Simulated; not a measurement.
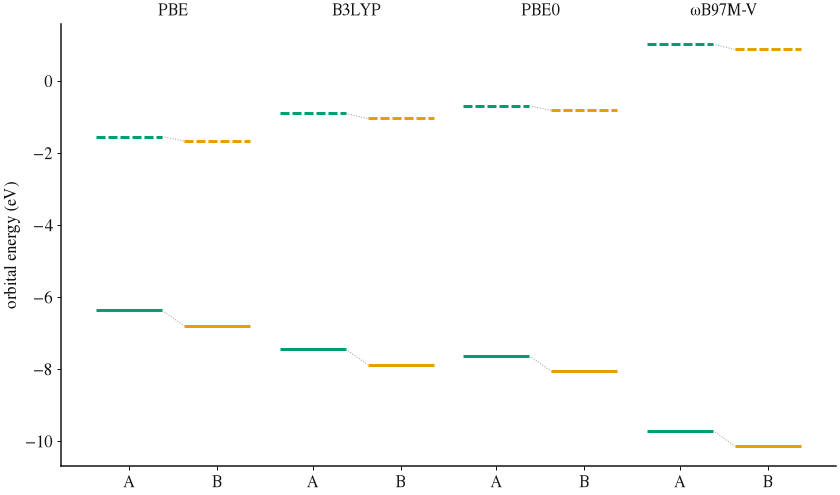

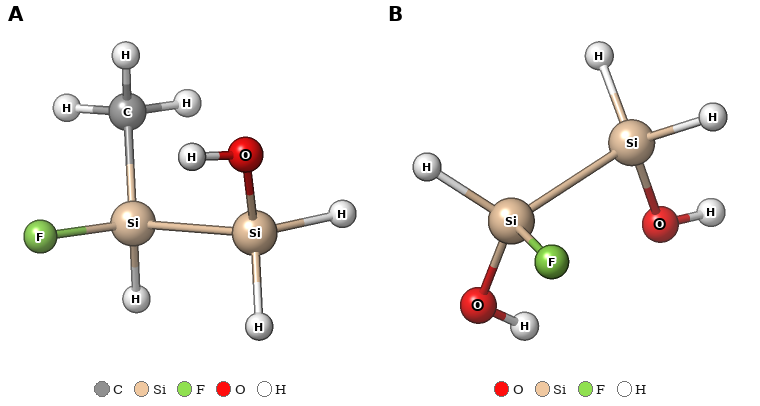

One change: A, CH₇FOSi₂ (SMILES C[Si@H](F)[SiH2]O), becomes B, Si₂H₅O₂F (SMILES O[SiH2][Si@@H](O)F). CH₃ on Si is replaced by OH. HOMO (solid) and LUMO (dashed) computed in def2-TZVPP at PBE0-D4/def2-TZVP geometries, both minima by their frequencies, gas phase. Empty levels above zero depend strongly on the basis.

> What does the change do to HOMO and LUMO?

PBE: the HOMO falls by 0.42 eV, the LUMO falls by 0.12 eV, and the separation goes from 4.82 to 5.12 eV. B3LYP: the HOMO falls by 0.43 eV, the LUMO falls by 0.14 eV, and the separation goes from 6.55 to 6.83 eV. PBE0: the HOMO falls by 0.43 eV, the LUMO falls by 0.12 eV, and the separation goes from 6.94 to 7.24 eV. ωB97M-V: the HOMO falls by 0.43 eV, the LUMO falls by 0.14 eV, and the separation goes from 10.72 to 11.01 eV.

> Do the functionals agree on the effect?

They agree on the direction for both levels; the HOMO shift lies between −0.43 and −0.42 eV and the LUMO shift between −0.14 and −0.12 eV, while the separations themselves differ by up to 5.9 eV between functionals.

Known limits of this run: one conformer of each flexible molecule.
